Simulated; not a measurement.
**Run report: Ga4Bi3Sb, single-point calculation**

Ga4Bi3Sb (8 atoms in the cell), computed with DFT, PBE, plane waves, PAW, no spin polarisation.

The structure was built on a prototype by a generator; it need not be a known phase. The geometry comes from this level: PBE. It belongs to a series of runs on one base structure; here: volume +6%. Figures and captions count atoms from 1; the log counts them from 0 in places.

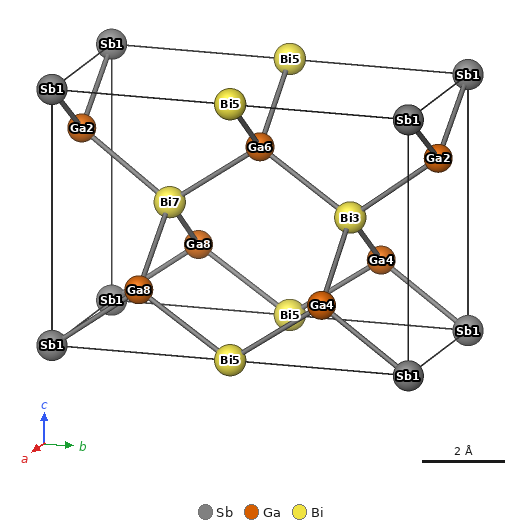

Figure 1. The structure as given in the input (ball-and-stick view of the cell of the calculation, seen slightly off an axis; atoms are numbered from 1 in the order of the input). An atom can appear more than once, as a periodic image. Near neighbours in the periodic cell (some may lie outside the picture): Sb has 4 Ga at 2.76 to 2.78 Å; Ga has 2 Bi at 2.84 Å and 2 Sb at 2.78 Å; Bi has 4 Ga at 2.83 to 2.85 Å; Ga has 3 Bi at 2.84 to 2.85 Å and 1 Sb at 2.76 Å; Ga has 4 Bi at 2.83 to 2.84 Å.

### Input
```yaml
crystal:
  lattice:
    - [4.6123104023, 0.0, 0.0]
    - [0.0, 9.2338087802, 0.0]
    - [0.0, 0.0, 6.5021990775]
  atoms:
    - { symbol: Sb, position: [0.0, 0.0, -0.0004733738] }
    - { symbol: Ga, position: [0.5, 0.0, 0.7607466766] }
    - { symbol: Bi, position: [0.5, 0.7532486093, 0.5002258593] }
    - { symbol: Ga, position: [0.0, 0.7563496829, 0.2458988278] }
    - { symbol: Bi, position: [0.0, 0.5, 0.0011607142] }
    - { symbol: Ga, position: [0.5, 0.5, 0.7463166086] }
    - { symbol: Bi, position: [0.5, 0.2467513907, 0.5002258593] }
    - { symbol: Ga, position: [0.0, 0.2436503171, 0.2458988278] }
kpoints:
  mp_grid: { grid: [6, 2, 4] }
hamiltonian:
  xc: pbe
scf:
  occupations: { method: fermi_dirac, width: 0.02 }
  n_extra_bands: 6
output:
  forces: true
  stress: true
  eigenvalues: true
```

Launch command:
```bash
dft run input.yaml --threads 2 --pin off --max-ram 3686MiB --backend cpu --events-out ev --progress --plain --runs-dir out
```

### What the program printed
```
scf.n_extra_bands = 6 over 56 filled bands (N_el = 112.0): the run solves 62 bands
Engine: dft, aarch64-unknown-linux-gnu
Pseudopotentials: kind: paw
Pseudopotential: Sb, paw, valence charge 15, recommended cutoff 420 eV (normal), Sb.paw
Pseudopotential: Ga, paw, valence charge 13, recommended cutoff 420 eV (normal), Ga.paw
Pseudopotential: Bi, paw, valence charge 15, recommended cutoff 420 eV (normal), Bi.paw
Functional definition: PBE
  parameter kappa = 0.804
  parameter beta = 0.06672455060314922
  exchange = pbe_x(kappa = kappa, mu = beta*pi^2/3)
  correlation = pbe_c(beta = beta)
Crystal: 8 atoms, lattice volume = 276.923 Å³
Basis set: ecut = 420 eV, 5429 PW (Γ), exchange–correlation on 64×128×90 points (8 copies of the dense FFT grid, shifted against one another)
Bands: 62, of which v1, the nominal top of the filled ones, is band 56 counted from 1 (55 counted from 0)
Symmetry: 4 space group operations
Space group: Pmm2 (ITA 25), of the structure as read, at distance tolerance 6.5e-5 Å
k-points: 24 of 48 (time reversal used)
Non-local potential: Sb, projectors of the file, l = 0: 2, l = 1: 2, l = 2: 2, l = 3: 2
Non-local potential: Ga, projectors of the file, l = 0: 2, l = 1: 2, l = 2: 3, l = 3: 1
Non-local potential: Bi, projectors of the file, l = 0: 2, l = 1: 2, l = 2: 2, l = 3: 2
PAW form: soft (Blöchl's): semilocal exchange-correlation on the pseudo side does not see the compensation charge
PAW one-centre angular grid: Sb, 590 points (default); XC on 64 Gauss nodes
PAW one-centre angular grid: Ga, 590 points (default); XC on 64 Gauss nodes
PAW one-centre angular grid: Bi, 590 points (default); XC on 64 Gauss nodes
Initial density: superposition of atomic densities (neutral atoms: chi_scale 0, normalization atom), corrected by the library's trained network
Initial wavefunctions: pseudopotential atomic-orbital guess
Functional: x = pbe(κ = 0.804, μ = 0.2195149727645171), c = pbe(β = 0.06672455060314922)
SCF iter   1: F=—  HF=-58806.267286 eV  |F-HF|=—  |Δ(HF+E_count)|=         —  Δρ=1.35e-3  dr2=9.57e-3  ethr=1.77e-3  ⟨swp⟩=6.6  Hψ=6333  notcnv=0
preconditioner: auto → LDOS  [insulator: Δε(μ)=0.124 eV  Ē_g=15.749 eV  σ=0.020 eV  W_gap=0.52  n_scr=56 (ndim 8)  ℏωp=22.5 eV  f_vac=0.131  D(μ)=1.35/eV (n_scr^D=2)  ε∞_Penn≈3.0  β→1.0]
SCF iter   2: F=—  HF=-58806.266270 eV  |F-HF|=—  |Δ(HF+E_count)|=   1.02e-3  Δρ=5.21e-4  dr2=1.18e-3  ethr=8.55e-6  ⟨swp⟩=2.7  Hψ=3167  notcnv=0  defer=34
SCF iter   3: F=—  HF=-58806.266052 eV  |F-HF|=—  |Δ(HF+E_count)|=   2.18e-4  Δρ=2.99e-4  dr2=3.42e-4  ethr=1.05e-6  ⟨swp⟩=2.0  Hψ=2684  notcnv=0  defer=34
SCF iter   4: F=—  HF=-58806.265912 eV  |F-HF|=—  |Δ(HF+E_count)|=   1.39e-4  Δρ=7.47e-5  dr2=3.07e-5  ethr=3.05e-7  ⟨swp⟩=2.0  Hψ=2320  notcnv=0  defer=34
SCF iter   5: F=—  HF=-58806.265943 eV  |F-HF|=—  |Δ(HF+E_count)|=   3.08e-5  Δρ=1.82e-5  dr2=6.65e-7  ethr=2.74e-8  ⟨swp⟩=2.2  Hψ=2684  notcnv=0  defer=34
SCF iter   6: F=—  HF=-58806.265943 eV  |F-HF|=—  |Δ(HF+E_count)|=   8.37e-8  Δρ=4.12e-6  dr2=1.22e-7  ethr=8.93e-11  ⟨swp⟩=9.5  Hψ=7390  notcnv=0
SCF iter   7: F=-58806.265943 eV  HF=-58806.265943 eV  |F-HF|=1.27e-9  |Δ(HF+E_count)|=   1.44e-8  Δρ=1.33e-6  dr2=4.39e-9  ethr=8.93e-11  ⟨swp⟩=4.9  Hψ=5526  notcnv=0
SCF 1 converged in 7 iterations: F = -58806.265943 eV  dr2 = 4.39e-9
  greatest PAW one-centre occupation: 0.995 electrons in one spin orbital (limit 2), on the Sb atom at site 0 (counted from 0), in its partial waves of l = 2
SCF converged after 7 iterations
Free energy (F): -58806.265943 eV
Harris-Foulkes:  -58806.265943 eV  (|F-HF|=1.27e-9)
Internal energy: -58806.264366 eV  (E = F + TS)
E sigma→0 (E₀):  -58806.265154 eV
Entropy (-TS):   -0.001578 eV (-0.197 meV/atom)
Fermi energy:    6.289067 eV
--- Per-component energies (eV) ---
  E_band       = -996.105195
  E_kinetic    = 1568.780800
  E_local      = -16183.493187  (includes V_loc(G=0)·N_el)
  E_nonlocal   = 3732.141952
  E_hartree    = 6814.238940
  E_xc         = -861.487920
  E_vxc        = -751.222845  (∫ρ·V_xc dr)
  E_paw        = -44516.747683  (= ΣΔE_a)
  E_vpaw       = -2990.791808  (= ΣTr[D̂ρ^β])
  E_aug_tail   = -0.001778  (compensation charges beyond the density's cutoff)
  E_ewald      = -9359.695491
  E_smearing   = -0.001578  (= −TS)
  E_closure    = 0.000000  (closes the sum)
  Σ components = -58806.265943   (vs F -58806.265943, Δ=0.00e0)
--- Forces (eV/Å), atoms counted from 1 ---
  atom   1  Sb     0.00000000     0.00000000     0.01215369
  atom   2  Ga    -0.00000000     0.00000000     0.00280514
  atom   3  Bi     0.00000000    -0.01487214    -0.00488273
  atom   4  Ga    -0.00000000     0.00495239     0.00102548
  atom   5  Bi    -0.00000000     0.00000000    -0.01204516
  atom   6  Ga    -0.00000000     0.00000000     0.00480392
  atom   7  Bi     0.00000000     0.01487214    -0.00488273
  atom   8  Ga    -0.00000000    -0.00495239     0.00102548
  max |Σ_I F_I| component: 3.09e-6 eV/Å
--- Stress (GPa, compression-positive) ---
       -1.872731       0.000000      -0.000000
        0.000000      -1.443931       0.000000
       -0.000000       0.000000      -2.067976
  P = ⅓ Tr σ = -1.7949 GPa (-17.949 kbar)
--- Band table (eV; the first three rows and the last of 24) ---
  k-point 0: bands = ["-22.3876", "-22.3851", "-22.3836", "-22.3773", "-22.3692", "-16.0899", "-16.0867", "-16.0839", "-16.0754", "-16.0746", "-16.0745", "-16.0737", "-16.0704", "-16.0694", "-16.0694", "-16.0593", "-16.0576", "-16.0531", "-16.0459", "-16.0438", "-8.5460", "-8.5442", "-8.5266", "-8.5261", "-8.5093", "-8.5077", "-8.5072", "-8.5017", "-8.4999", "-8.4970", "-8.4963", "-8.4825", "-8.4818", "-8.4798", "-8.4767", "-8.4736", "-8.4726", "-8.4718", "-8.4580", "-8.4515", "-5.1581", "-4.3539", "-4.1234", "-3.0877", "0.1424", "0.8483", "1.0273", "3.7663", "3.7843", "4.2390", "4.2603", "4.4689", "5.2989", "5.5033", "6.4186", "6.4304", "6.4528", "7.2967", "7.6384", "7.8275", "7.8653", "9.1231"]
  k-point 1: bands = ["-22.3876", "-22.3851", "-22.3836", "-22.3773", "-22.3692", "-16.0896", "-16.0865", "-16.0835", "-16.0756", "-16.0750", "-16.0747", "-16.0741", "-16.0706", "-16.0697", "-16.0689", "-16.0589", "-16.0576", "-16.0530", "-16.0458", "-16.0440", "-8.5441", "-8.5433", "-8.5261", "-8.5248", "-8.5119", "-8.5082", "-8.5063", "-8.5030", "-8.5000", "-8.4969", "-8.4958", "-8.4833", "-8.4822", "-8.4808", "-8.4777", "-8.4741", "-8.4726", "-8.4714", "-8.4580", "-8.4514", "-5.0203", "-4.3366", "-4.2526", "-3.2345", "0.6258", "0.6353", "0.8275", "3.4331", "4.3534", "4.4303", "4.4329", "4.4892", "5.3124", "5.5322", "5.8774", "5.9241", "7.1041", "7.2056", "7.3506", "7.4472", "8.0351", "8.6138"]
  k-point 2: bands = ["-22.3876", "-22.3851", "-22.3836", "-22.3773", "-22.3692", "-16.0893", "-16.0864", "-16.0830", "-16.0759", "-16.0754", "-16.0748", "-16.0744", "-16.0709", "-16.0699", "-16.0685", "-16.0585", "-16.0576", "-16.0529", "-16.0457", "-16.0441", "-8.5441", "-8.5402", "-8.5256", "-8.5216", "-8.5173", "-8.5083", "-8.5052", "-8.5040", "-8.5000", "-8.4974", "-8.4950", "-8.4848", "-8.4828", "-8.4810", "-8.4786", "-8.4746", "-8.4726", "-8.4710", "-8.4580", "-8.4514", "-4.7274", "-4.5606", "-4.3189", "-3.3331", "0.4406", "0.5566", "1.8034", "2.0934", "4.8537", "4.9263", "5.1369", "5.1491", "5.4387", "5.4515", "5.4971", "5.5621", "6.0452", "6.1701", "7.5343", "7.7231", "8.4557", "8.4755"]
  k-point 23: bands = ["-22.3883", "-22.3851", "-22.3817", "-22.3771", "-22.3696", "-16.0923", "-16.0833", "-16.0803", "-16.0782", "-16.0771", "-16.0731", "-16.0721", "-16.0673", "-16.0648", "-16.0639", "-16.0602", "-16.0543", "-16.0538", "-16.0468", "-16.0467", "-8.5494", "-8.5448", "-8.5383", "-8.5245", "-8.5150", "-8.5109", "-8.5044", "-8.5035", "-8.5018", "-8.4929", "-8.4890", "-8.4830", "-8.4808", "-8.4806", "-8.4797", "-8.4784", "-8.4711", "-8.4674", "-8.4578", "-8.4533", "-4.1454", "-4.1253", "-4.1220", "-2.8405", "0.3317", "0.4523", "0.4893", "0.5562", "3.6451", "3.7908", "3.8056", "3.8298", "4.7790", "4.8518", "4.9045", "4.9429", "7.9741", "7.9829", "8.1157", "8.2614", "9.7158", "9.7673"]
```

### Key numbers

```csv
quantity,value
outcome,converged
space group (tolerance 0.01 Å),Pmm2 (25)
electrons treated,112
free energy,−58806.2659 eV
Fermi energy,6.289 eV
band gap,none (metallic)
pressure,−1.79 GPa
largest force (length of the vector),0.016 eV/Å
hardware,"2 threads of Arm Neoverse V1, 24 GiB of memory available, shared host"
wall time,20 s (CPU time 39 s)
peak memory,0.68 GiB
```

### Remarks

Spin–orbit coupling is left out, which matters for Bi.
